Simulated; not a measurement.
# SiCl: vibrational heat capacity

A single layer of SiCl with a hexagonal cell, 4.9 Å from its lowest to its highest nuclei; a = 3.902 Å in the plane. The phonons behind the curve were computed with PBEsol from force constants that density-functional perturbation theory gave on 3 × 3 × 1 wavevectors (a plane-wave cutoff of 420 eV and 9 × 9 × 1 k-points).

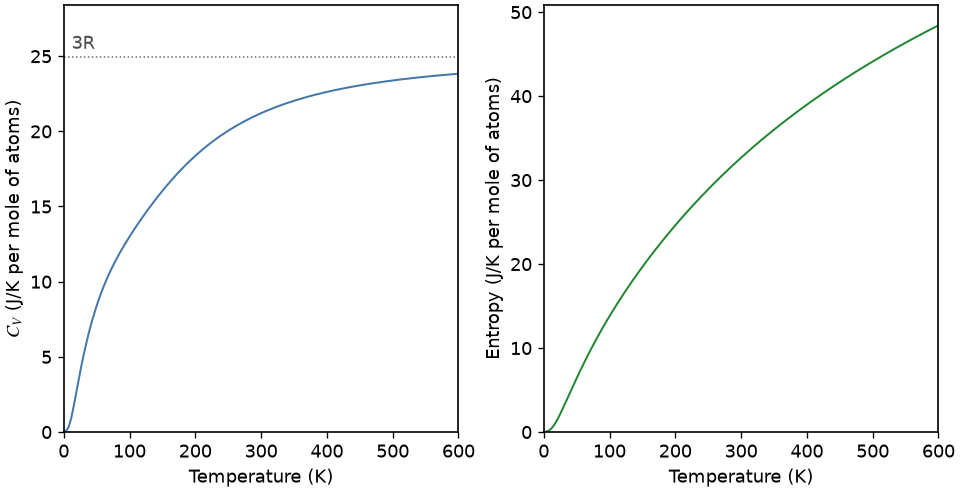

At 300 K the heat capacity is 21.2 J/K per mole of atoms, 85 % of the classical 3R = 24.9. Half of 3R is reached at 93 K and 90 % at 384 K. The highest phonon frequency is 581 cm⁻¹, which corresponds to 836 K: far below that temperature the stiffest modes are hardly excited. The vibrational entropy at 300 K is 32.6 J/K per mole of atoms. The calculation is harmonic and at constant volume, so a measured heat capacity at constant pressure lies somewhat higher at high temperature.

Measured cost: 2.3 min on 8 threads of Arm Neoverse V2, shared host (DFPT phonons, PBEsol, SiCl, 4 atoms, k-mesh 9×9×1, cutoff 420 eV, q-mesh 3×3×1).
